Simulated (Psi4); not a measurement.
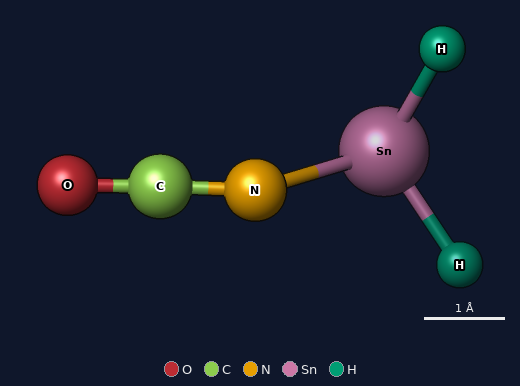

Figure 1. The structure (ball-and-stick view, seen at a tilt). Sticks mark near contacts. Bond lengths as drawn: C–N 1.20 Å, C–O 1.17 Å, H–Sn 1.72 Å and N–Sn 2.03 Å.

**Single-point calculation, with input and output: CH$_{2}$NOSn (charge +1)**

System: CH$_{2}$NOSn, charge +1.
Method: SCAN/def2-TZVP, RKS, core potentials def2 (Psi4 1.11).

The geometry is that of the parent species in another charge or spin state. The geometry comes from this level: PBE0-D4/def2-TZVP.

The input (input.in):
```
memory 1600 mb

molecule geom {
  1 1
  O      1.570300    -2.129800     1.227400
  C      1.069400    -1.201300     0.724700
  N      0.608600    -0.217300     0.215700
  Sn    -1.068500     0.526400    -0.649600
  H     -0.474600     1.299100    -2.067100
  H     -1.663100     1.659000     0.502600
  units angstrom
  symmetry c1
}

set {
  basis def2-TZVP
  puream true
  scf_type df
  dft_radial_points 99
  dft_spherical_points 590
  d_convergence 0.001
  e_convergence 0.001
}

E = energy('scan')
```

Run on 1 thread of Intel Xeon (Sapphire Rapids), 16 GiB of memory available, shared host.

Command:
```bash
psi4 -i input.in -o input.out -n 1
```

What the program printed:
```
Psi4 1.11 release

   => Loading Basis Set <=

    Name: DEF2-TZVP
    Role: ORBITAL
    Keyword: BASIS

    !!!  WARNING: ECP capability is in beta. Please check occupations closely.  !!!

         ---------------------------------------------------------
                                   SCF
                              RKS Reference
                        1 Threads,   1525 MiB Core
         ---------------------------------------------------------

  ==> Geometry <==

    Molecular point group: c1
    Full point group: C1

    Geometry (in Angstrom), charge = 1, multiplicity = 1:

       Center              X                  Y                   Z               Mass
    ------------   -----------------  -----------------  -----------------  -----------------
         O            2.081526032725    -2.218707386862     1.520942046220    15.994914619570
         C            1.580626032725    -1.290207386862     1.018242046220    12.000000000000
         N            1.119826032725    -0.306207386862     0.509242046220    14.003074004430
         SN          -0.557273967275     0.437492613138    -0.356057953780   119.902201630000
         H            0.036626032725     1.210192613138    -1.773557953780     1.007825032230
         H           -1.151873967275     1.570092613138     0.796142046220     1.007825032230

  Running in c1 symmetry.

  Rotational constants: A =      1.63994  B =      0.04844  C =      0.04809 [cm^-1]
  Rotational constants: A =  49164.04157  B =   1452.15215  C =   1441.57987 [MHz]
  Nuclear repulsion =  157.383906890994950

  Charge       = 1
  Multiplicity = 1
  Electrons    = 44
  Nalpha       = 22
  Nbeta        = 22

  ==> Algorithm <==

  SCF Algorithm Type is DF.
  DIIS enabled.
  MOM disabled.
  Fractional occupation disabled.
  Guess Type is SAD.
  Energy threshold   = 1.00e-03
  Density threshold  = 1.00e-03
  Integral threshold = 1.00e-12

  ==> Primary Basis <==

  Basis Set: DEF2-TZVP
    Blend: DEF2-TZVP
    Number of shells: 57
    Number of basis functions: 155
    Number of Cartesian functions: 179
    Spherical Harmonics?: true
    Max angular momentum: 3

  Core potential: DEF2-TZVP
    Number of shells: 4
    Number of ECP primitives: 18
    Number of ECP core electrons: 28
    Max angular momentum: 3

  ==> DFT Potential <==

   => LibXC <=

    Version 7.1.2

   => Composite Functional: SCAN <=

    Deriv               =              1
    GGA                 =           TRUE
    Meta                =           TRUE

    Exchange Hybrid     =          FALSE
    MP2 Hybrid          =          FALSE

   => Exchange Functionals <=

    1.0000   XC_MGGA_X_SCAN

   => Correlation Functionals <=

    1.0000   XC_MGGA_C_SCAN

   => LibXC Density Thresholds  <==

    XC_MGGA_C_SCAN:  1.00E-15
    XC_MGGA_X_SCAN:  1.00E-15

   => Molecular Quadrature <=

    Radial Scheme          =       TREUTLER
    Pruning Scheme         =           NONE
    Nuclear Scheme         =       TREUTLER

    Blocking Scheme        =         OCTREE
    BS radius alpha        =              1
    Pruning alpha          =              1
    Radial Points          =             99
    Spherical Points       =            590
    Total Points           =         336750
    Total Blocks           =           2486
    Max Points             =            256
    Max Functions          =            146
    Weights Tolerance      =       1.00E-15

   => Loading Basis Set <=

    Name: (DEF2-TZVP AUX)
    Role: JKFIT
    Keyword: DF_BASIS_SCF

  ==> Integral Setup <==

  DFHelper Memory: AOs need 0.090 GiB; user supplied 0.090 GiB.
  SCF_SUBTYPE=INCORE selected. In-core MEM_DF algorithm will be used.
  Using in-core AOs.

  ==> MemDFJK: Density-Fitted J/K Matrices <==

    J tasked:                   Yes
    K tasked:                    No
    wK tasked:                   No
    Memory [MiB]:                91
    Algorithm:                 Core
    Schwarz Cutoff:           1E-12
    Mask sparsity (%):       5.4776
    Fitting Condition:        1E-10

   => Auxiliary Basis Set <=

  Basis Set: (DEF2-TZVP AUX)
    Blend: DEF2-UNIVERSAL-JKFIT
    Number of shells: 133
    Number of basis functions: 483
    Number of Cartesian functions: 624
    Spherical Harmonics?: true
    Max angular momentum: 5

  Cached 33.3% of DFT collocation blocks in 0.868 [GiB].

  Minimum eigenvalue in the overlap matrix is 1.8441468815E-04.
  Reciprocal condition number of the overlap matrix is 3.0486702942E-05.
    Using symmetric orthogonalization.

  ==> Pre-Iterations <==

  SCF Guess: Superposition of Atomic Densities via on-the-fly atomic UHF (no occupation information).

 WARNING: Atomic UHF is not converging! Try casting from a smaller basis or call Rob at CCMST.
   -------------------------
    Irrep   Nso     Nmo
   -------------------------
     A        155     155
   -------------------------
    Total     155     155
   -------------------------

  ==> Iterations <==

                           Total Energy        Delta E     RMS |[F,P]|

   @DF-RKS iter SAD:  -382.14455421438652   -3.82145e+02   0.00000e+00
   @DF-RKS iter   1:  -382.90109363232114   -7.56539e-01   6.62930e-03 ADIIS/DIIS
   @DF-RKS iter   2:  -380.85459922730320    2.04649e+00   1.20432e-02 ADIIS/DIIS
   @DF-RKS iter   3:  -383.17988715375895   -2.32529e+00   3.19165e-03 ADIIS/DIIS
   @DF-RKS iter   4:  -383.29985947878066   -1.19972e-01   1.26234e-03 ADIIS/DIIS
   @DF-RKS iter   5:  -383.29319702861221    6.66245e-03   1.42447e-03 ADIIS/DIIS
   @DF-RKS iter   6:  -383.31196159918909   -1.87646e-02   4.02181e-04 ADIIS/DIIS
   @DF-RKS iter   7:  -383.31339491069389   -1.43331e-03   1.56171e-04 ADIIS/DIIS
   @DF-RKS iter   8:  -383.31383953267238   -4.44622e-04   2.71196e-05 DIIS
  Energy and wave function converged.

  ==> Post-Iterations <==

   Electrons on quadrature grid:
      Ntotal   =   44.0000001678 ; deviation = 1.678e-07

    Orbital Energies [Eh]
    ---------------------

    Doubly Occupied:

       1A    -19.191843     2A    -14.395905     3A    -10.364395
       4A     -5.332139     5A     -3.672455     6A     -3.662595
       7A     -3.659542     8A     -1.263789     9A     -1.249574
      10A     -1.246851    11A     -1.244750    12A     -1.237770
      13A     -1.236007    14A     -1.106452    15A     -0.765550
      16A     -0.659289    17A     -0.627110    18A     -0.619916
      19A     -0.617119    20A     -0.549078    21A     -0.498996
      22A     -0.472864

    Virtual:

      23A     -0.417329    24A     -0.243309    25A     -0.202797
      26A     -0.192012    27A     -0.166157    28A     -0.142650
      29A     -0.089956    30A     -0.057723    31A     -0.043706
      32A     -0.043246    33A     -0.018387    34A     -0.017822
      35A      0.005780    36A      0.033068    37A      0.082533
      38A      0.097854    39A      0.132720    40A      0.142808
      41A      0.169930    42A      0.183234    43A      0.207947
      44A      0.232449    45A      0.278293    46A      0.313929
      47A      0.330023    48A      0.369060    49A      0.384659
      50A      0.399831    51A      0.421349    52A      0.432918
      53A      0.460566    54A      0.469705    55A      0.489451
      56A      0.492542    57A      0.516524    58A      0.538940
      59A      0.579391    60A      0.649321    61A      0.678197
      62A      0.704732    63A      0.718270    64A      0.750072
      65A      0.776366    66A      0.810386    67A      0.821681
      68A      0.849624    69A      0.862382    70A      0.901698
      71A      0.927944    72A      0.991702    73A      1.086005
      74A      1.088329    75A      1.219585    76A      1.231970
      77A      1.294989    78A      1.304664    79A      1.409012
      80A      1.413781    81A      1.422116    82A      1.480957
      83A      1.494913    84A      1.503337    85A      1.533453
      86A      1.544013    87A      1.657727    88A      1.843256
      89A      1.845643    90A      1.868656    91A      1.951098
      92A      1.973830    93A      2.017617    94A      2.062219
      95A      2.077449    96A      2.123759    97A      2.136664
      98A      2.165647    99A      2.217282   100A      2.240195
     101A      2.269526   102A      2.361126   103A      2.438789
     104A      2.456055   105A      2.456295   106A      2.528748
     107A      2.570411   108A      2.677657   109A      2.702328
     110A      2.723317   111A      2.732144   112A      2.760170
     113A      2.769834   114A      2.894225   115A      2.980709
     116A      3.034218   117A      3.176538   118A      3.339528
     119A      3.398249   120A      3.525365   121A      3.604046
     122A      3.836548   123A      3.844114   124A      4.243121
     125A      4.307273   126A      4.335213   127A      4.484948
     128A      4.504980   129A      4.550978   130A      4.918565
     131A      4.985258   132A      5.067200   133A      5.067224
     134A      5.310511   135A      5.396460   136A      5.413418
     137A      5.583801   138A      5.585957   139A      5.706663
     140A      6.195706   141A      6.197840   142A      6.516591
     143A      6.541197   144A      6.791734   145A      6.797178
     146A      7.033029   147A      7.209476   148A     23.633888
     149A     32.134629   150A     36.137390   151A     36.582219
     152A     36.653159   153A     36.840648   154A     43.967658
     155A    113.350523

    Final Occupation by Irrep:
              A
    DOCC [    22 ]
    NA   [    22 ]
    NB   [    22 ]

  @DF-RKS Final Energy:  -383.31383953267238

   => Energetics <=

    Nuclear Repulsion Energy =            157.3839068909949503
    One-Electron Energy =                -908.9303535622148047
    Two-Electron Energy =                 407.6370173402647765
    DFT Exchange-Correlation Energy =     -39.4044102017172477
    Empirical Dispersion Energy =           0.0000000000000000
    VV10 Nonlocal Energy =                  0.0000000000000000
    Total Energy =                       -383.3138395326723753

Computation Completed

Properties will be evaluated at   0.000000,   0.000000,   0.000000 [a0]

Properties computed using the SCF density matrix

 Multipole Moments:

 ------------------------------------------------------------------------------------
     Multipole            Electronic (a.u.)      Nuclear  (a.u.)        Total (a.u.)
 ------------------------------------------------------------------------------------

 L = 1.  Multiply by 2.5417464519 to convert [e a0] to [Debye]
 Dipole X            :        -40.0180005           38.9273594           -1.0906411
 Dipole Y            :         29.2290311          -28.7790784            0.4499527
 Dipole Z            :        -25.2120561           24.6250062           -0.5870499
 Magnitude           :                                                    1.3177948

 ------------------------------------------------------------------------------------

	total time  =         33 seconds =       0.55 minutes

    Psi4 run time: 0:00:32.76
```

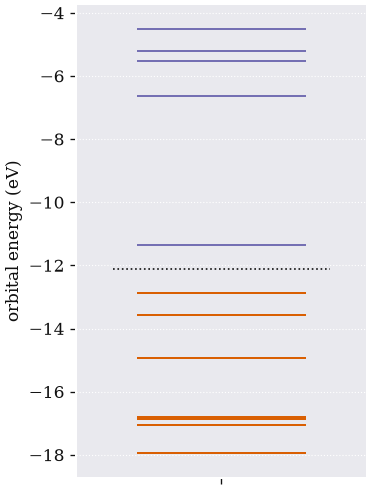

Figure 2. Orbital energies near the frontier; the dotted line parts filled from empty levels, and levels within 0.02 eV of each other stand side by side. Highest filled −12.87 eV, lowest empty −11.36 eV, 1.51 eV apart.

Summary:

```csv
quantity,value
outcome,converged
total energy,−383.313840 hartree
basis functions,155
HOMO,−12.87 eV
LUMO,−11.36 eV
wall time,35 s
peak memory,1.2 GiB
```

Notes:

Settings noted for this run: scf_conv set to 0.001 (from 0.01); partner set to cation (from base). These settings are looser than, or depart from, a standard set-up, so the numbers are not reference values for this system.
